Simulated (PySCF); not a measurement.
## Atomic calculation for S⁻

S⁻, configuration 1s2 2s2 2p6 3s2 3p5, multiplicity 2. Computed at this level: unrestricted BHandHLYP, aug-cc-pwCVTZ, non-relativistic, point nucleus (PySCF).

**Results in brief**

```tsv
quantity	value
outcome	converged
total energy	−398.201479 hartree
kinetic energy	397.565841 hartree
⟨S²⟩	0.756
⟨L²⟩	2.03
SCF iterations	8
hardware	1 CPU thread, shared host
CPU time	1.5 s (integrals apart)
```

**The input**
```python
from pyscf import gto, scf, dft, mp, cc
import basis_set_exchange as bse
mol = gto.M(atom="S 0 0 0", charge=-1, spin=1, symmetry="D2h",
            basis=gto.basis.parse(bse.get_basis("aug-cc-pwCVTZ", elements=["S"], fmt="nwchem")))
mf = dft.UKS(mol, xc="BHANDHLYP")
mf.irrep_nelec = {'Ag': (3, 3), 'B1u': (2, 2), 'B2u': (2, 2), 'B3u': (2, 1)}
mf.kernel()
```

The script is an equivalent of what the driver set up; the driver started from orbitals of its own, so the log can be shorter than this script's would be, and it computed the properties (radii, ⟨L²⟩, response) afterwards. It held the occupations shell by shell, which the script's counts by irreducible representation don't always enforce.

**Log (extracts)**
```
damping factor = 0
level_shift factor = 0
DIIS = <class 'pyscf.scf.diis.CDIIS'>
diis_start_cycle = 1
diis_space = 10
diis_damp = 0
SCF conv_tol = 1e-09
SCF conv_tol_grad = None
number electrons alpha = 9  beta = 8
XC functionals = BHANDHLYP
    A. D. Becke.,  J. Chem. Phys. 98, 1372 (1993)
    Defined through Gaussian implementation.
cycle= 1 E= -398.201089728262  delta_E= -0.00636  |g|= 0.0225  |ddm|= 0.13
cycle= 2 E= -398.201353602794  delta_E= -0.000264  |g|= 0.0149  |ddm|= 0.0468
cycle= 3 E= -398.201461749391  delta_E= -0.000108  |g|= 0.00361  |ddm|= 0.0246
cycle= 4 E= -398.20147742756  delta_E= -1.57e-05  |g|= 0.000727  |ddm|= 0.00915
cycle= 5 E= -398.201478933079  delta_E= -1.51e-06  |g|= 0.000215  |ddm|= 0.00391
cycle= 6 E= -398.201479076323  delta_E= -1.43e-07  |g|= 6.09e-05  |ddm|= 0.00137
cycle= 7 E= -398.201479083722  delta_E= -7.4e-09  |g|= 7.12e-06  |ddm|= 0.000357
cycle= 8 E= -398.201479083834  delta_E= -1.11e-10  |g|= 9.33e-07  |ddm|= 3.9e-05
converged SCF energy = -398.201479083834  <S^2> = 0.75616666  2S+1 = 2.0061572
```

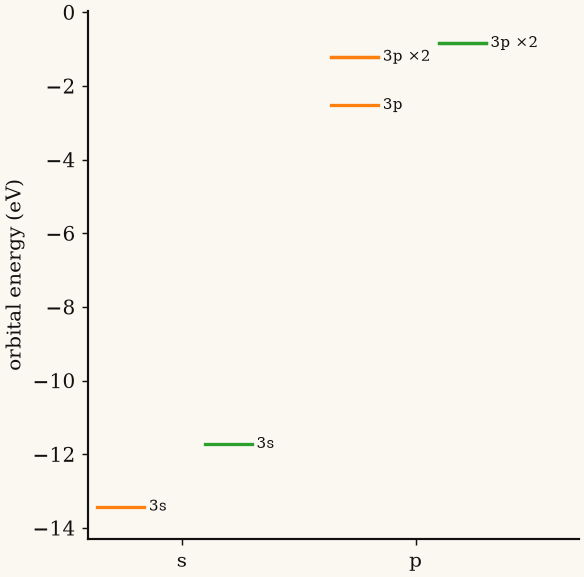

Figure 1. Orbital energies of the mean field, from the top down to −13.4 eV, by angular momentum, α spin at the left of each column and β at the right; ×n counts the orbitals under one label. The highest filled orbital is 3p β at −0.835 eV, the lowest empty one p β at 3.75 eV.
